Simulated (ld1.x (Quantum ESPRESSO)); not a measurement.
# Pseudopotential generation for Be: TM, PBE

Aim: build the potential from the settings below, then test how well it stands in for the atom: other configurations, scattering, ghost states and the plane-wave cutoff that it needs.

Method: ld1.x (Quantum ESPRESSO) 7.5, PBE, scalar-relativistic.

### 1 Settings

The settings as typed:

* element: beryllium (Be, Z = 4)
* type: norm-conserving Troullier–Martins (Kleinman–Bylander form)
* frozen core: none
* valence charge: 4
* reference configuration: 1s2 2s2 2p0
* partial waves: 1s (bound): rc 0.55 bohr; 2p (bound, empty): rc 3.30 bohr; 3d channel at 0.25 Ry: rc 3.25 bohr
* occupied shells without a wave: 2s
* local potential: the d channel
* core correction: not asked for

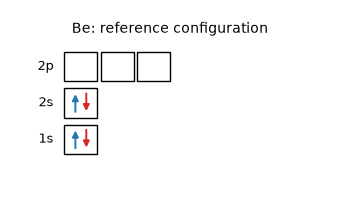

The outer shells as boxes. The arrows follow Hund's rule for the drawing; the calculation itself is spin-unpolarised.

The nodes and maxima of the atom's own shells, from an earlier all-electron run, set the scale for the radii.

All-electron outer shells of the reference configuration (PBE, scalar-relativistic, ld1.x):

```
shell  level (eV)  outermost node (bohr)  outermost maximum (bohr)
   1s     -106.21                      –                      0.27
   2s       -5.61                   0.59                      2.04
   2p       -2.02                      –                      2.28
```

### 2 Generation

Contents of Be.in:

```
 &input
   title='Be', zed=4., rel=1, dft='PBE', iswitch=3,
   config='[He] 2s2 2p0 3d-2',
   nld=3, rlderiv=3.60, eminld=-10.0, emaxld=5.0, deld=0.04
 /
 &inputp
   pseudotype=2, tm=.true., lloc=2,
   nlcc=.false.,
   file_pseudopw='Be.UPF', file_wfcaegen='ae.wfc', file_wfcncgen='nc.wfc', file_beta='beta', file_chi='chi'
 /
3
1S  1  0   2.00   0.00  0.55  0.55  0.0
2P  2  1   0.00   0.00  3.30  3.30  0.0
3D  3  2  -2.00   0.25  3.25  3.25  0.0
 &test
   configts(1)='1s2 2s2 2p0'
 /
```

The run is started by

```bash
ld1.x < Be.in > Be.out
```

The output, Be.out (without the banner and most projector matrices):

```text
     Program LD1 v.7.5
     --------------------------- All-electron run ----------------------------

     Be
     scalar relativistic calculation

     atomic number is  4.00
     dft =PBE   lsd =0 sic =0 latt =0  beta=0.20 tr2=1.0E-14
     Exchange-correlation= PBE
                           (   1   4   3   4   0   0   0)
     mesh =1041 r(mesh) = 100.85720 a.u. xmin = -7.00 dx = 0.01250
     1 Ry =  13.60569312 eV, c = 137.03599908

     n l     nl                  e(Ry)          e(Ha)          e(eV)
     1 0     1S 1( 2.00)        -7.8065        -3.9033      -106.2130
     2 0     2S 1( 2.00)        -0.4123        -0.2062        -5.6098
     2 1     2P 1( 0.00)        -0.1484        -0.0742        -2.0185

     final scf error:  5.8E-15 reached in  21 iterations

     Etot =     -29.265949 Ry,     -14.632974 Ha,    -398.183518 eV

     Ekin =      29.133169 Ry,      14.566584 Ha,     396.376955 eV
     Encl =     -67.300390 Ry,     -33.650195 Ha,    -915.668457 eV
     Eh   =      14.340977 Ry,       7.170488 Ha,     195.118930 eV
     Exc  =      -5.439704 Ry,      -2.719852 Ha,     -74.010946 eV

     normalization and overlap integrals

     s(1S/1S) =  1.000000  <r> =   0.4208  <r2> =    0.2416  r(max) =   0.2661
     s(2S/2S) =  1.000000  <r> =   2.6034  <r2> =    8.1460  r(max) =   2.0415
     s(2P/2P) =  1.000000  <r> =   3.2186  <r2> =   13.2412  r(max) =   2.2846

     ------------------------ End of All-electron run ------------------------

     --------------------- Generating NC pseudopotential ---------------------

      Generating local pot.: lloc=2, matching radius rcloc =   3.2500

      Wfc   1S  rcut= 0.556  Using Troullier-Martins method

      Wfc   2P  rcut= 3.283  Using Troullier-Martins method

       Warning: n=1, l=0 expected 0 nodes, found 1
       Setting wfc to zero for this iteration
       (This warning will only be printed once per wavefunction)

     ------------------- End of pseudopotential generation -------------------

     [... the all-electron block is printed once more ...]


     Computing logarithmic derivative in   3.60555
     Computing logarithmic derivative in   3.60555
     Computing the partial wave expansion
     R is outside the sphere for l=    0 j= 0.00
     R is outside the sphere for l=    1 j= 0.00
       no projector for channel:   2

     ---------------------- Testing the pseudopotential ----------------------

     Be
     scalar relativistic calculation

     atomic number is  4.00   valence charge is  4.00
     dft =PBE   lsd =0 sic =0 latt =0  beta=0.20 tr2=1.0E-14
     mesh =1041 r(mesh) = 100.85720 xmin = -7.00 dx = 0.01250

     n l     nl             e AE (Ry)        e PS (Ry)    De AE-PS (Ry)
     1 0     1S   1( 2.00)       -7.80651       -7.80660        0.00009
     2 0     2S   1( 2.00)       -0.41231       -0.35202       -0.06029  !
     2 1     2P   1( 0.00)       -0.14836       -0.14836        0.00000

     eps = 7.7E-16  iter = 14

     Etot =     -29.265949 Ry,     -14.632974 Ha,    -398.183518 eV
     Etotps =   -28.412523 Ry,     -14.206262 Ha,    -386.572073 eV

     Ekin =      25.358801 Ry,      12.679400 Ha,     345.024063 eV
     Encl =     -26.089633 Ry,     -13.044817 Ha,    -354.967542 eV
     Ehrt =      13.552276 Ry,       6.776138 Ha,     184.388110 eV
     Ecxc =      -5.198126 Ry,      -2.599063 Ha,     -70.724113 eV
     Epseu=     -36.035841 Ry,     -18.017920 Ha,    -490.292591 eV

     ---------------------- End of pseudopotential test ----------------------
```

It took 0.92 s on 1 thread of Neoverse-V1, shared host. This counts the later configuration tests of the new file too.

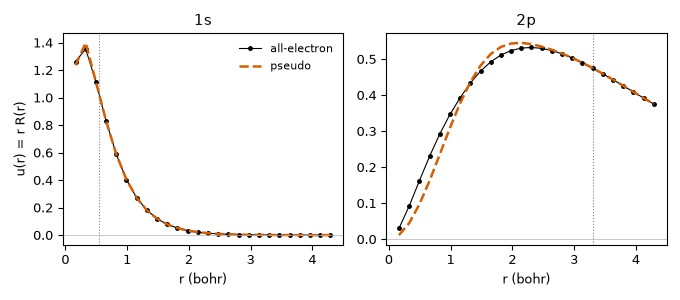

Bound waves of the atom and their pseudo partners (1s, 2p), with the matching radii dotted. The curves join 26 sampled radii.

### 3 Configuration tests

Contents of Be.test.in:

```
 &input
   title='Be', zed=4., rel=1, dft='PBE', iswitch=2,
   config='[He] 2s2 2p0 3d-2'
 /
 &test
   file_pseudo='Be.UPF', nconf=8,
   configts(1)='1s2 2s2 2p0',
   configts(2)='1s2 2s1 2p0',
   configts(3)='1s2 2s0 2p0',
   configts(4)='1s2 2s1.5 2p0',
   configts(5)='1s2 2s0 2p1',
   configts(6)='1s2 2s1 2p1',
   configts(7)='1s1 2s2 2p0',
   configts(8)='1s2 2s0 2p2'
 /
```

The run is started by

```bash
ld1.x < Be.test.in > Be.test.out
```

Be.test.out, the pseudopotential blocks, each with the warnings that came before it:

```text
     Warning: n=1, l=0 expected 0 nodes, found 1
     ---------------------- Testing the pseudopotential ----------------------

     Be
     scalar relativistic calculation

     atomic number is  4.00   valence charge is  4.00
     dft =PBE   lsd =0 sic =0 latt =0  beta=0.20 tr2=1.0E-14
     mesh =1041 r(mesh) = 100.85720 xmin = -7.00 dx = 0.01250

     n l     nl             e AE (Ry)        e PS (Ry)    De AE-PS (Ry)
     1 0     1S   1( 2.00)       -7.80651       -7.80660        0.00009
     2 0     2S   1( 2.00)       -0.41231       -0.35202       -0.06029  !
     2 1     2P   1( 0.00)       -0.14836       -0.14836        0.00000

     eps = 7.4E-16  iter = 14

     Etot =     -29.265949 Ry,     -14.632974 Ha,    -398.183519 eV
     Etotps =   -28.412523 Ry,     -14.206262 Ha,    -386.572073 eV

     Ekin =      25.358801 Ry,      12.679400 Ha,     345.024063 eV
     Encl =     -26.089633 Ry,     -13.044817 Ha,    -354.967542 eV
     Ehrt =      13.552276 Ry,       6.776138 Ha,     184.388110 eV
     Ecxc =      -5.198126 Ry,      -2.599063 Ha,     -70.724113 eV
     Epseu=     -36.035841 Ry,     -18.017920 Ha,    -490.292591 eV

     ---------------------- End of pseudopotential test ----------------------

     ---------------------- Testing the pseudopotential ----------------------

     Be
     scalar relativistic calculation

     atomic number is  4.00   valence charge is  4.00
     dft =PBE   lsd =0 sic =0 latt =0  beta=0.20 tr2=1.0E-14
     mesh =1041 r(mesh) = 100.85720 xmin = -7.00 dx = 0.01250

     n l     nl             e AE (Ry)        e PS (Ry)    De AE-PS (Ry)
     1 0     1S   1( 2.00)       -8.65727       -8.56669       -0.09058  !
     2 0     2S   1( 1.00)       -1.00697       -0.89256       -0.11441  !
     2 1     2P   1( 0.00)       -0.71855       -0.68365       -0.03490  !

     eps = 3.9E-16  iter = 12

     Etot =     -28.563987 Ry,     -14.281994 Ha,    -388.632847 eV
     Etotps =   -27.796934 Ry,     -13.898467 Ha,    -378.196554 eV
     dEtot_ae =       0.701961 Ry
     dEtot_ps =       0.615589 Ry,   Delta E=       0.086372 Ry

     Ekin =      24.937603 Ry,      12.468801 Ha,     339.293373 eV
     Encl =     -23.145725 Ry,     -11.572863 Ha,    -314.913638 eV
     Ehrt =      11.111397 Ry,       5.555698 Ha,     151.178255 eV
     Ecxc =      -4.798282 Ry,      -2.399141 Ha,     -65.283949 eV
     Epseu=     -35.901927 Ry,     -17.950963 Ha,    -488.470596 eV

     ---------------------- End of pseudopotential test ----------------------

     ---------------------- Testing the pseudopotential ----------------------

     Be
     scalar relativistic calculation

     atomic number is  4.00   valence charge is  4.00
     dft =PBE   lsd =0 sic =0 latt =0  beta=0.20 tr2=1.0E-14
     mesh =1041 r(mesh) = 100.85720 xmin = -7.00 dx = 0.01250

     n l     nl             e AE (Ry)        e PS (Ry)    De AE-PS (Ry)
     1 0     1S   1( 2.00)       -9.72259       -9.50194       -0.22065  !
     2 0     2S   1( 0.00)       -1.53571       -1.32771       -0.20800  !
     2 1     2P   1( 0.00)       -1.27415       -1.16264       -0.11151  !

     eps = 7.4E-15  iter =  7

     Etot =     -27.244797 Ry,     -13.622399 Ha,    -370.684352 eV
     Etotps =   -26.628837 Ry,     -13.314418 Ha,    -362.303782 eV
     dEtot_ae =       2.021151 Ry
     dEtot_ps =       1.783686 Ry,   Delta E=       0.237465 Ry

     Ekin =      24.142317 Ry,      12.071159 Ha,     328.472958 eV
     Encl =     -19.545266 Ry,      -9.772633 Ha,    -265.926892 eV
     Ehrt =       8.862512 Ry,       4.431256 Ha,     120.580620 eV
     Ecxc =      -4.425828 Ry,      -2.212914 Ha,     -60.216456 eV
     Epseu=     -35.662572 Ry,     -17.831286 Ha,    -485.214012 eV

     ---------------------- End of pseudopotential test ----------------------

     ---------------------- Testing the pseudopotential ----------------------

     Be
     scalar relativistic calculation

     atomic number is  4.00   valence charge is  4.00
     dft =PBE   lsd =0 sic =0 latt =0  beta=0.20 tr2=1.0E-14
     mesh =1041 r(mesh) = 100.85720 xmin = -7.00 dx = 0.01250

     n l     nl             e AE (Ry)        e PS (Ry)    De AE-PS (Ry)
     1 0     1S   1( 2.00)       -8.20191       -8.16065       -0.04126  !
     2 0     2S   1( 1.50)       -0.69809       -0.61220       -0.08589  !
     2 1     2P   1( 0.00)       -0.41669       -0.40164       -0.01506  !

     eps = 6.0E-16  iter = 12

     Etot =     -28.989532 Ry,     -14.494766 Ha,    -394.422676 eV
     Etotps =   -28.172546 Ry,     -14.086273 Ha,    -383.307020 eV
     dEtot_ae =       0.276417 Ry
     dEtot_ps =       0.239977 Ry,   Delta E=       0.036440 Ry

     Ekin =      25.196611 Ry,      12.598306 Ha,     342.817363 eV
     Encl =     -24.714219 Ry,     -12.357109 Ha,    -336.254077 eV
     Ehrt =      12.333080 Ry,       6.166540 Ha,     167.800107 eV
     Ecxc =      -5.004358 Ry,      -2.502179 Ha,     -68.087755 eV
     Epseu=     -35.983662 Ry,     -17.991831 Ha,    -489.582658 eV

     ---------------------- End of pseudopotential test ----------------------

     ---------------------- Testing the pseudopotential ----------------------

     Be
     scalar relativistic calculation

     atomic number is  4.00   valence charge is  4.00
     dft =PBE   lsd =0 sic =0 latt =0  beta=0.20 tr2=1.0E-14
     mesh =1041 r(mesh) = 100.85720 xmin = -7.00 dx = 0.01250

     n l     nl             e AE (Ry)        e PS (Ry)    De AE-PS (Ry)
     1 0     1S   1( 2.00)       -8.69537       -8.54740       -0.14797  !
     2 0     2S   1( 0.00)       -1.01051       -0.88015       -0.13036  !
     2 1     2P   1( 1.00)       -0.72432       -0.67305       -0.05127  !

     eps = 3.5E-16  iter = 12

     Etot =     -28.276661 Ry,     -14.138331 Ha,    -384.723579 eV
     Etotps =   -27.588843 Ry,     -13.794422 Ha,    -375.365334 eV
     dEtot_ae =       0.989287 Ry
     dEtot_ps =       0.823680 Ry,   Delta E=       0.165607 Ry

     Ekin =      25.042768 Ry,      12.521384 Ha,     340.724217 eV
     Encl =     -23.261277 Ry,     -11.630638 Ha,    -316.485791 eV
     Ehrt =      11.152777 Ry,       5.576389 Ha,     151.741261 eV
     Ecxc =      -4.779013 Ry,      -2.389507 Ha,     -65.021790 eV
     Epseu=     -35.744098 Ry,     -17.872049 Ha,    -486.323232 eV

     ---------------------- End of pseudopotential test ----------------------

     ---------------------- Testing the pseudopotential ----------------------

     Be
     scalar relativistic calculation

     atomic number is  4.00   valence charge is  4.00
     dft =PBE   lsd =0 sic =0 latt =0  beta=0.20 tr2=1.0E-14
     mesh =1041 r(mesh) = 100.85720 xmin = -7.00 dx = 0.01250

     n l     nl             e AE (Ry)        e PS (Ry)    De AE-PS (Ry)
     1 0     1S   1( 2.00)       -7.91087       -7.84982       -0.06105  !
     2 0     2S   1( 1.00)       -0.45311       -0.37357       -0.07954  !
     2 1     2P   1( 1.00)       -0.18631       -0.16992       -0.01639  !

     eps = 6.6E-16  iter = 14

     Etot =     -29.000445 Ry,     -14.500222 Ha,    -394.571149 eV
     Etotps =   -28.208832 Ry,     -14.104416 Ha,    -383.800707 eV
     dEtot_ae =       0.265504 Ry
     dEtot_ps =       0.203692 Ry,   Delta E=       0.061813 Ry

     Ekin =      25.393376 Ry,      12.696688 Ha,     345.494483 eV
     Encl =     -25.955927 Ry,     -12.977963 Ha,    -353.148373 eV
     Ehrt =      13.406891 Ry,       6.703445 Ha,     182.410039 eV
     Ecxc =      -5.147058 Ry,      -2.573529 Ha,     -70.029295 eV
     Epseu=     -35.906114 Ry,     -17.953057 Ha,    -488.527562 eV

     ---------------------- End of pseudopotential test ----------------------

     ---------------------- Testing the pseudopotential ----------------------

     Be
     scalar relativistic calculation

     atomic number is  4.00   valence charge is  4.00
     dft =PBE   lsd =0 sic =0 latt =0  beta=0.20 tr2=1.0E-14
     mesh =1041 r(mesh) = 100.85720 xmin = -7.00 dx = 0.01250

     n l     nl             e AE (Ry)        e PS (Ry)    De AE-PS (Ry)
     1 0     1S   1( 1.00)      -11.12149      -11.21848        0.09698  !
     2 0     2S   1( 2.00)       -1.32596       -1.15788       -0.16808  !
     2 1     2P   1( 0.00)       -1.03401       -0.98335       -0.05066  !

     eps = 2.4E-15  iter = 12

     Etot =     -19.837384 Ry,      -9.918692 Ha,    -269.901353 eV
     Etotps =   -18.926464 Ry,      -9.463232 Ha,    -257.507655 eV
     dEtot_ae =       9.428565 Ry
     dEtot_ps =       9.486060 Ry,   Delta E=      -0.057495 Ry

     Ekin =      15.630260 Ry,       7.815130 Ha,     212.660523 eV
     Encl =     -18.136299 Ry,      -9.068149 Ha,    -246.756914 eV
     Ehrt =       6.200065 Ry,       3.100032 Ha,      84.356179 eV
     Ecxc =      -2.928443 Ry,      -1.464222 Ha,     -39.843501 eV
     Epseu=     -19.692047 Ry,      -9.846023 Ha,    -267.923943 eV

     ---------------------- End of pseudopotential test ----------------------

     ---------------------- Testing the pseudopotential ----------------------

     Be
     scalar relativistic calculation

     atomic number is  4.00   valence charge is  4.00
     dft =PBE   lsd =0 sic =0 latt =0  beta=0.20 tr2=1.0E-14
     mesh =1041 r(mesh) = 100.85720 xmin = -7.00 dx = 0.01250

     n l     nl             e AE (Ry)        e PS (Ry)    De AE-PS (Ry)
     1 0     1S   1( 2.00)       -8.00017       -7.88686       -0.11331  !
     2 0     2S   1( 0.00)       -0.48384       -0.39066       -0.09318  !
     2 1     2P   1( 2.00)       -0.21601       -0.18771       -0.02830  !

     eps = 5.3E-15  iter = 12

     Etot =     -28.732990 Ry,     -14.366495 Ha,    -390.932239 eV
     Etotps =   -28.005459 Ry,     -14.002729 Ha,    -381.033680 eV
     dEtot_ae =       0.532959 Ry
     dEtot_ps =       0.407064 Ry,   Delta E=       0.125895 Ry

     Ekin =      25.433183 Ry,      12.716592 Ha,     346.036086 eV
     Encl =     -25.846995 Ry,     -12.923497 Ha,    -351.666277 eV
     Ehrt =      13.283686 Ry,       6.641843 Ha,     180.733759 eV
     Ecxc =      -5.102359 Ry,      -2.551179 Ha,     -69.421128 eV
     Epseu=     -35.772975 Ry,     -17.886487 Ha,    -486.716120 eV

     ---------------------- End of pseudopotential test ----------------------
```

Excitation and ionisation energies from 1s2 2s2 2p0, with the error of the potential.

```csv
valence configuration,charge,ΔE all-electron (eV),error AE − PS (meV)
1s2 2s1 2p0,+1,9.551,+1175
1s2 2s0 2p0,+2,27.499,+3231
1s2 2s1.5 2p0,+0.5,3.761,+496
1s2 2s0 2p1,+1,13.460,+2253
1s2 2s1 2p1,0,3.612,+841
1s1 2s2 2p0,+1,128.282,-782
1s2 2s0 2p2,0,7.251,+1713
```

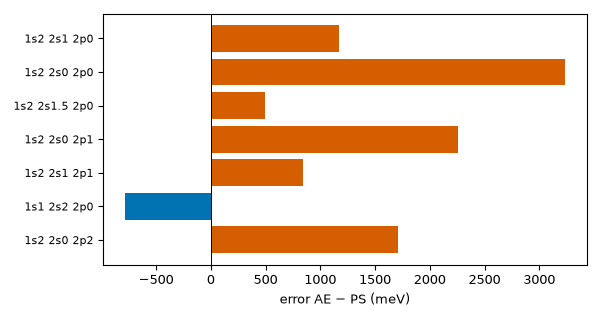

Error of the potential in each test configuration.

### 4 Scattering by logarithmic derivatives

Taken from the files of the generation run. The phase is arctan(r·u′/u) with u = r·R, unwrapped, with energies in Ry. A pole is an energy at which the radial function vanishes at the test radius. The pseudo phase is shifted by a multiple of π to meet the all-electron one at the reference energy. Levels narrower than the energy grid can be missing from the poles. The last column is the largest difference on the grid between −1 and +1 Ry.

| channel | radius (bohr) | reference (Ry) | poles AE | poles PS | window around the reference with phases within 0.05 rad (Ry) | largest difference near zero (rad) |
| --- | --- | --- | --- | --- | --- | --- |
| s | 3.61 | -7.81 | -0.11, 2.87 | 0.03, 3.31 | below -0.8 | 0.412 |
| p | 3.61 | -0.15 | 0.20, 2.67 | 0.21, 2.98 | below 0.9 | 0.028 |
| d | 3.61 | 0.25 | 1.63 | 1.64 | below 2.7 | 0.002 |

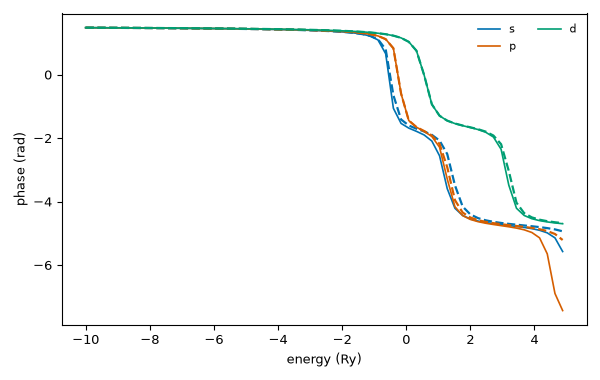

All-electron (solid) and pseudo (dashed) phases against energy.

### 5 Plane-wave convergence, by spherical Bessel functions

This step uses the generator's waves and projectors in a separate script. Basis: spherical Bessel functions vanishing at 20 bohr, q² up to the cutoff; potential fixed at the reference.

All-electron valence levels (Ry): 1s -7.8065, 2s -0.4123, 2p -0.1484. The lowest levels of each channel (Ry) by cutoff; the last column sums, over occupied levels, occupation times the distance from the level at 400 Ry. A positive value at high cutoff is not a bound level.

| cutoff (Ry) | s #1 | s #2 | p #1 | d #1 | f #1 | Σ f·Δε (mRy) |
| --- | --- | --- | --- | --- | --- | --- |
| 8 | -1.8599 | -0.1226 | -0.1460 | 0.0653 | 0.1138 | 12346.6 |
| 15 | -2.5761 | -0.1856 | -0.1484 | 0.0653 | 0.1138 | 10788.1 |
| 25 | -3.6084 | -0.2442 | -0.1484 | 0.0653 | 0.1138 | 8606.2 |
| 40 | -4.9505 | -0.2935 | -0.1484 | 0.0653 | 0.1138 | 5823.3 |
| 55 | -5.8362 | -0.3165 | -0.1484 | 0.0653 | 0.1138 | 4006.0 |
| 90 | -6.9759 | -0.3391 | -0.1484 | 0.0653 | 0.1138 | 1681.4 |
| 120 | -7.4161 | -0.3463 | -0.1484 | 0.0653 | 0.1138 | 786.5 |
| 180 | -7.7400 | -0.3511 | -0.1484 | 0.0653 | 0.1138 | 129.3 |
| 260 | -7.8008 | -0.3520 | -0.1484 | 0.0653 | 0.1138 | 5.9 |
| 400 | -7.8037 | -0.3520 | -0.1484 | 0.0653 | 0.1138 | 0.0 |

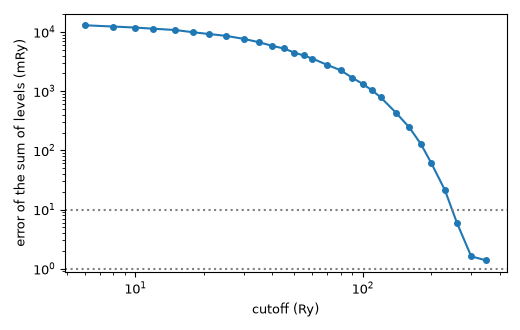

Occupation-weighted error of the valence levels against the cutoff; the dotted lines mark 10 and 1 mRy.

The sum stays within 10 mRy from 260 Ry and within 1 mRy only somewhere over 300 Ry. The sum leaves out empty levels, which can need more. Ghost test: no level below the all-electron spectrum of its channel (s, p, d, f tested).

### 6 Results

| quantity | value |
| --- | --- |
| cutoffs for 10 and 1 mRy, occupied levels | 260 Ry and over 300 Ry |
| bound ghosts | none found |
| largest miss of a reference level | 820 meV (2s) |
| largest test error (AE − PS) | +3231 meV, for 1s2 2s0 2p0 |
| largest phase difference near zero energy, channels read | 0.412 rad |

Already in the reference configuration the 2s level is off by 820 meV; it has no partial wave or projector of its own. By total energies transferability is poor: the largest error is 3231 meV on 27.5 eV, for 1s2 2s0 2p0. It counts as very hard, with 260 Ry needed at the looser tolerance. The tighter tolerance needs over 300 Ry, and converged work needs a cutoff nearer that. The slowest occupied level is 1s: taken alone it needs 300 Ry to come within 1 mRy, against 180 Ry for 2s. It is free of bound ghosts as far as tested. Near zero energy the largest phase difference among the channels read is 0.41 rad, in the s channel. All of this concerns the isolated atom, not yet a solid.
